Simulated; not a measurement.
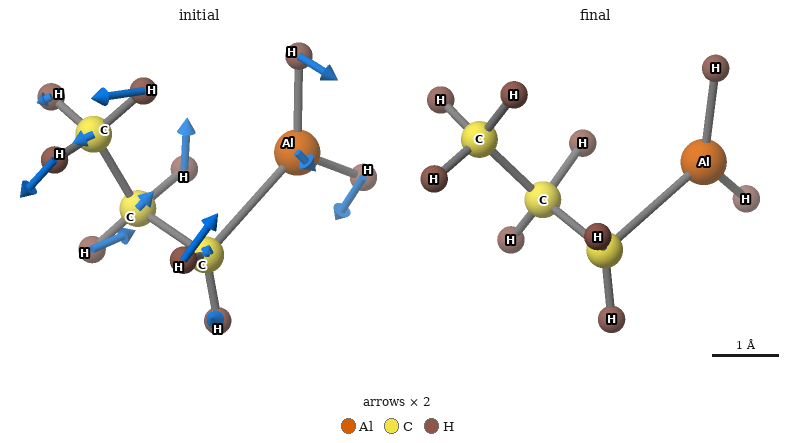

The structure of C$_{3}$H$_{9}$Al before (left) and after (right) a constrained relaxation, at one scale. The blue arrows give the displacements, 2 times their true length.

A ball-and-stick model, seen from a free direction.

The reaction that was planned forms Al1–H5 and breaks Al1–C2, C3–H5 (atoms numbered from 1 in input order).

The calculation used RKS PBE0-D4/def2-SVP. (held fixed: the distance between atoms 1 (Al) and 5 (H), the distance between atoms 1 (Al) and 2 (C), the distance between atoms 3 (C) and 5 (H), counting from 1; force threshold 0.08 eV/Å; at most 120 steps)

Q: What changed between the two?

A: The optimiser took 8 steps. The largest move after the best rigid fit is that of an H atom, 0.52 Å. By element the largest moves are H 0.52 Å, Al 0.23 Å, C 0.19 Å. Some distances before and after: Al–H 1.543 → 1.583 Å, C–C 1.519 → 1.499 Å, C–H 1.088 → 1.096 Å, C–C 1.505 → 1.512 Å. Among the angles between lasting bonds that change: Al–C–H 127.8° → 113.8°, H–Al–H 116.1° → 128.1°, C–C–H 105.5° → 114.7°. Among other motions, groups turn about C–C by about 25°.

The PBE0-D4/def2-SVP run behind this (13 atoms in its input) took 11 s on 4 threads (processor not recorded). The program was a development build.
